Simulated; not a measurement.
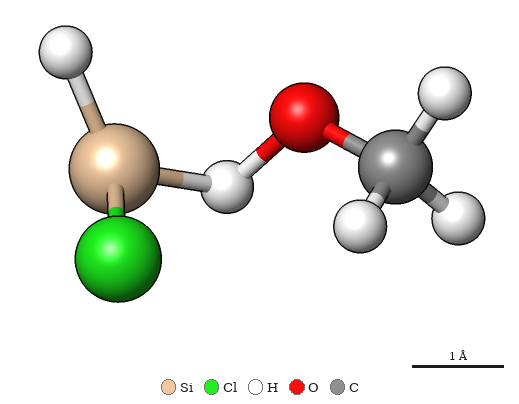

Starting structure of CH₅ClOSi. The picture is a ball-and-stick view, seen from a free direction.

The reaction that was planned forms Si1–H3, Si1–O4 and breaks H3–O4 (atoms numbered from 1 in input order).

Theory: RKS PBE0-D4/def2-SVP.

The input:
```yaml
crystal:
  periodic: [false, false, false]
  atoms:
    - {symbol: Si, position_ang: [-1.161000, -0.413300, -1.359000]}
    - {symbol: Cl, position_ang: [0.555100, -1.247000, -2.069800]}
    - {symbol: H, position_ang: [-0.978400, 0.882100, -0.505300]}
    - {symbol: O, position_ang: [-0.586900, 0.391400, 0.616100]}
    - {symbol: C, position_ang: [0.746600, 0.481700, 0.978500]}
    - {symbol: H, position_ang: [-1.904900, -1.595400, -0.933500]}
    - {symbol: H, position_ang: [1.408300, 0.062300, 0.212000]}
    - {symbol: H, position_ang: [0.890800, -0.086800, 1.902900]}
    - {symbol: H, position_ang: [1.030400, 1.524900, 1.158100]}
basis:
  gaussian: {orbitals: def2-SVP}
hamiltonian: {xc: pbe0, dispersion: d4}
relax: {f_tol: 0.08, max_steps: 120, escape_saddle: false, constraints: [{distance: [0, 2]}, {distance: [0, 3]}, {distance: [2, 3]}]}
```

**Predict the outcome.**

The largest moves after the best rigid fit, 0.18 Å, are those of Cl2 and H7. By element the largest moves are H 0.18 Å, Cl 0.18 Å, O 0.09 Å, Si 0.05 Å, C 0.03 Å. Some distances before and after: Si1–Cl2 2.036 → 2.082 Å, Si1–H6 1.460 → 1.504 Å, O4–C5 1.385 → 1.408 Å, C5–H7 1.096 → 1.105 Å. Bond angles that change, for instance: H3–Si1–H6 124.9° → 122.2°. The optimiser took 7 steps. The run took of the order of 30 core-seconds on a shared host.

Final geometry:

```xyz
9

Si   -1.1199   -0.3927   -1.3764
Cl    0.5980   -1.4004   -1.9841
H    -0.9119    0.8612   -0.4683
O    -0.6186    0.3119    0.6559
C     0.7424    0.5033    0.9628
H    -2.0380   -1.5193   -0.9893
H     1.4186    0.2252    0.1337
H     0.9909   -0.1417    1.8216
H     0.9386    1.5523    1.2441
```

The end point in the same view:

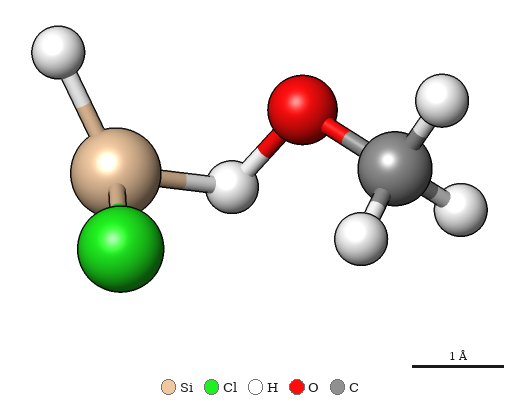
